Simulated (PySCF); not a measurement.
The calculation's input:

```
{"job": {"kind": "uv", "xc": "CAM-B3LYP", "basis": "def2-SVPD", "ip": false, "nstates": 15}, "charge": 0, "multiplicity": 1}
Cu     0.418331     0.154299    -1.426383
N      0.215466    -0.112122     0.431280
C     -1.006325    -0.180518     0.986295
C     -1.197826    -0.387167     2.346031
C     -0.084282    -0.530444     3.170460
C      1.182664    -0.459080     2.595755
C      1.289967    -0.249188     1.227435
H     -1.854051    -0.065112     0.307057
H     -2.211967    -0.435679     2.746360
H     -0.201715    -0.695076     4.243853
H      2.086748    -0.564289     3.197898
H      2.265801    -0.185738     0.740677
O      0.733558     0.380152    -3.164343
C     -0.199978     0.744286    -4.098774
H     -1.050912     0.029004    -4.212066
H      0.259361     0.815425    -5.110548
H     -0.673380     1.740655    -3.920717
```

Run with:

```sh
OMP_NUM_THREADS=2 python probes_run.py task.json out
```

Geometry: PBE0-D3(BJ)/def2-SVP.

Method: PySCF, CAM-B3LYP/def2-SVPD, SCF density, gas phase.

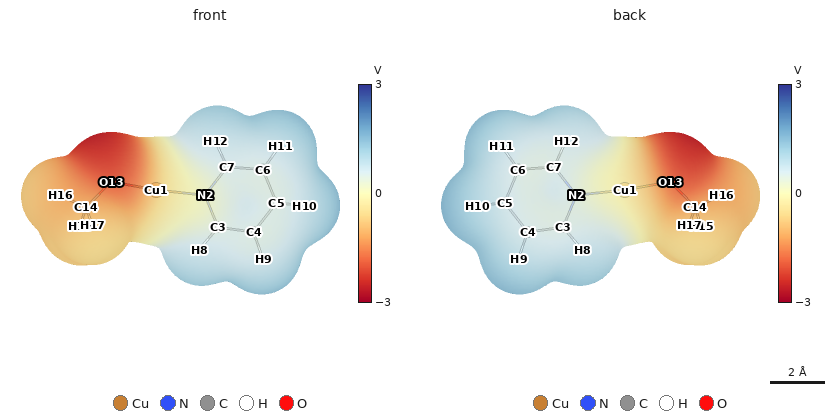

C$_{6}$H$_{8}$CuNO (Cu(py)(OMe)). The molecular electrostatic potential painted on the density surface at 0.001 e/bohr³, seen from the front and from behind; red is negative and blue positive.

Where is the surface potential most negative and most positive?

Answer. The most negative region (about −2.6 V) lies over O13, the most positive (about +1.5 V) over H9 and H10. O13 is a likely acceptor of a hydrogen bond.

The TDDFT CAM-B3LYP/def2-SVPD run behind this (17 atoms in its input) needed 61 s of wall time on 2 threads of Intel Xeon 6975P-C, with a peak memory of 1.7 GiB. The host was shared with other jobs, which can slow a run.
